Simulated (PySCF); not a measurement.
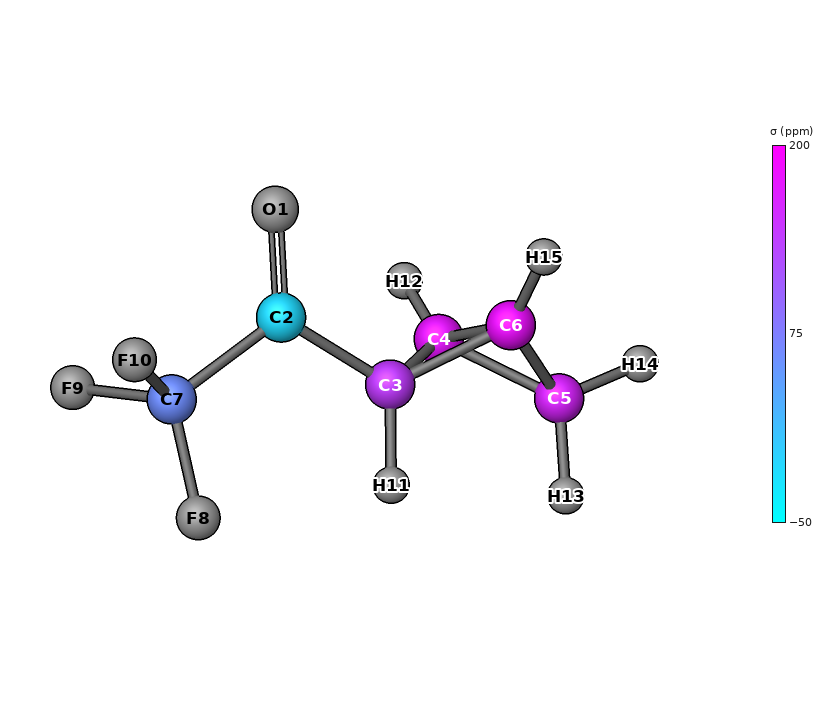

Atoms are coloured by their isotropic NMR shieldings (C only, the others grey). Geometry: a frame of a GFN2-xTB molecular-dynamics simulation, not a minimum. Properties computed with GIAO PBE0/pcSseg-1 NMR shielding, non-relativistic, gas phase (PySCF 2.14.0).

**Which C atom is the most shielded (lowest chemical shift)?**

C6 (181.5 ppm).

**Which C atom is the least shielded (highest chemical shift)?**

C2 (−14.7 ppm).

**How wide is the range of C shifts?**

196.2 ppm.

List the isotropic NMR shieldings of the C atoms.

```json
{"atom": "C2", "σ (ppm)": "−14.7"}
{"atom": "C3", "σ (ppm)": "140.2"}
{"atom": "C4", "σ (ppm)": "175.6"}
{"atom": "C5", "σ (ppm)": "162.5"}
{"atom": "C6", "σ (ppm)": "181.5"}
{"atom": "C7", "σ (ppm)": "60.3"}
```

Time and hardware: the PBE0/pcSseg-1 NMR shielding run behind this (15 atoms in its input) needed 90 s on one thread (processor not recorded).
